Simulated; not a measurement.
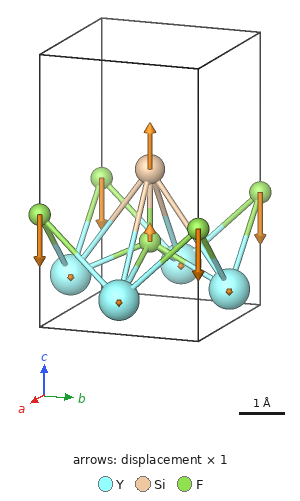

A relaxation of solid Y₂SiF₂ (a generated structure, set up in P4mm) (coarse preliminary run). The starting structure is drawn; orange arrows show the displacements (the part carried along by the change of the cell is left out), at their true length.

Style: ball-and-stick. Shown: the cell of the calculation, slightly off an axis.

Theory: DFT PBE, scalar-relativistic, plane waves, PAW.

Input
```yaml
crystal:
  lattice:
    - [3.80967869, 0.0, 0.0]
    - [0.0, 3.80967869, 0.0]
    - [0.0, 0.0, 6.26429878]
  atoms:
    - { symbol: "Y", position: [0.5, 0.0, 0.12542746] }
    - { symbol: "Y", position: [0.0, 0.5, 0.12542746] }
    - { symbol: Si, position: [0.5, 0.5, 0.53880149] }
    - { symbol: F, position: [0.0, 0.0, 0.41271071] }
    - { symbol: F, position: [0.5, 0.5, 0.27390133] }
basis:
  ecutwfc: 420
kpoints:
  mp_grid: { grid: [4, 4, 4] }
hamiltonian:
  xc: pbe
scf:
  occupations: { method: gaussian, width: 0.1 }
  lower_state_search: "off"
output:
  forces: true
  stress: true
  eigenvalues: true
relax:
  adjacent_minimum: "off"
  f_tol: 0.04
  max_steps: 70
  cell: { stress_tol: 0.4 }
```

Run as
```bash
dft run input.yaml --threads 1 --pin off --max-ram 2560MiB --backend cpu --events-out ev --progress --plain --runs-dir out
```

### Describe the change and its energy.

After 19 accepted moves (21 points after the start) the energy has fallen by 1997 meV per atom. Largest force component: 7.2 eV/Å at the start, 0.0042 eV/Å at the end. Pressure: 31.83 GPa at the start and 0.15 GPa at the end. The SCF was repeated twice at an unchanged geometry on a basis and grid sized afresh for the cell, which shifted the energy by 104 meV per atom at most. F4 moves most relative to the cell: 1.22 Å along −c. Largest moves by element: F 1.22 Å, Si 1.10 Å, Y 0.16 Å. Cell: a = b 3.810 → 4.783 Å (+25.5 %), c 6.264 → 4.718 Å (−24.7 %). Volume +18.7 %. Among the contacts that change: Y1–Si3 4.139 → 2.831 Å, Y1–Si3 (another image) 3.215 → 3.998 Å, Y1–Y2 2.694 → 3.382 Å, Y1–F5 2.120 → 2.722 Å. Among the angles between lasting bonds that change: F4–Y2–F4 93.3° → 166.0°, Y1–F4–Y1 93.3° → 166.0°, Y1–F4–Y2 61.9° → 89.1°. The space group stays P4mm (No. 99). Cost: 3.1 min on 1 thread of Arm Neoverse N1, with other jobs on the host, peak memory 0.35 GiB.

Limits of the set-up: the k-point mesh may be coarse for a cell with partly filled bands; without a dispersion correction the spacing of layers or molecules that only dispersion holds together is unreliable.
